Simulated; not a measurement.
## BiAs (model cell, started as NiAs type), mode at q = (0, -0.5, 0) of 85.3i cm⁻¹, pattern of space group no. 62: energy from the parent against largest atomic shift, fitted and tested on a withheld row

System: BiAs (model cell, started as NiAs type), mode at q = (0, -0.5, 0) of 85.3i cm⁻¹, pattern of space group no. 62, 4 Bi and 4 As in the cell. Cell as run: a = 4.177, b = 7.235, c = 7.414 Å, angles 90.0, 90.0, 90.0°, 8 atoms. From the study “BiAs (model cell, started as NiAs type): following an unstable mode”.

Method: DFT PBE, scalar-relativistic, plane waves, PAW. Settings shared by all rows: cutoff 420 eV, Methfessel-Paxton occupations, smearing width 0.2 eV. Each path keeps the symmetry of its pattern, so a lower phase may lie along a pattern not tried. The q mesh stands for a supercell only 8.4 Å across, so branches between the solved wavevectors are rough. Spin-orbit coupling is left out, which can matter for the heavy elements here. A phonon run warned that its eigensolver left some bands unconverged in a pass. The starting cell was built on a prototype and not taken from a measurement, so the phase need not exist.

The table, with one value held back:

```tsv
largest atomic shift (Å)	energy from the parent (meV/atom)
0	0.00
0.04	-0.98
0.08	-3.36
0.14	?
0.22	-6.84
0.32	18.08
```

**Question.** What energy from the parent should the row at largest atomic shift = 0.14 Å hold? Fit a suitable law to the other rows.

**Law.** Measured from the parent, where it is zero, the energy is expanded in even powers of the amplitude, as for a mode whose two signs are alike. In symbols, E = c2 u² + c4 u⁴ + c6 u⁶, with energy from the parent in meV/atom.

**Fit.** Least squares on 4 rows gives c2 = -596.934, c4 = 11080.7 and c6 = -34443.5.

```tsv
largest atomic shift (Å)	computed	fit	computed − fit
0.04	-0.98	-0.927	-0.053
0.08	-3.36	-3.376	0.016
0.22	-6.84	-6.840	0.000
0.32	18.08	18.080	0.000
```

The quadratic term is negative, so the parent is unstable along this mode; the fit's minimum lies at u = 0.178 Å, 8.89 meV/atom down.

**Prediction.** At largest atomic shift = 0.14 Å the law predicts -7.702 meV/atom. The computed value is -7.25 meV/atom, 0.452 above the prediction (5.9 % of it). The row lies between fitted rows, so this is an interpolation.

So the prediction fails: the law follows the fitted rows but not this one.

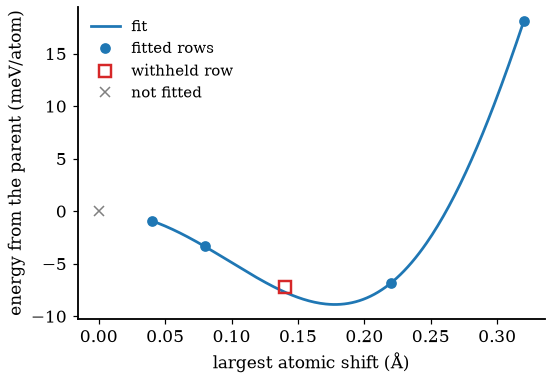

The rows, the fitted law and the withheld row.

Wall times in the study that this comes from, which may hold more runs than are used here (PBE, BiAs, cutoff 420 eV), all on 4 threads of Arm Neoverse V2, shared host:

| run | atoms | k-mesh | q-mesh | runs | wall time |
| --- | --- | --- | --- | --- | --- |
| SCF | 4 | 6×6×4 | – | 1 | 1 s |
| cell relaxation | 4 | 12×12×6 | – | 4 | 7.9 to 63 s each |
| SCF | 4 | 12×12×6 | – | 8 | 3.4 to 7.3 s each |
| DFPT phonons | 4 | 12×12×6 | – | 2 | 1.8 to 2.1 min each |
| DFPT phonons | 4 | 12×12×6 | 2×2×2 | 1 | 6.2 min |
| SCF | 8 | 8×6×6 | – | 7 | 12 to 18 s each |

[Logs are printed without paths, hosts, clocks, repeated set-up lines and the standing remarks that a program may print on its own settings, such as how far it seeks lower states.]

[Hosts, paths, dates, database ids (printed as entryN), source tags and the programs' standing remarks are cut or masked in the printed files.]
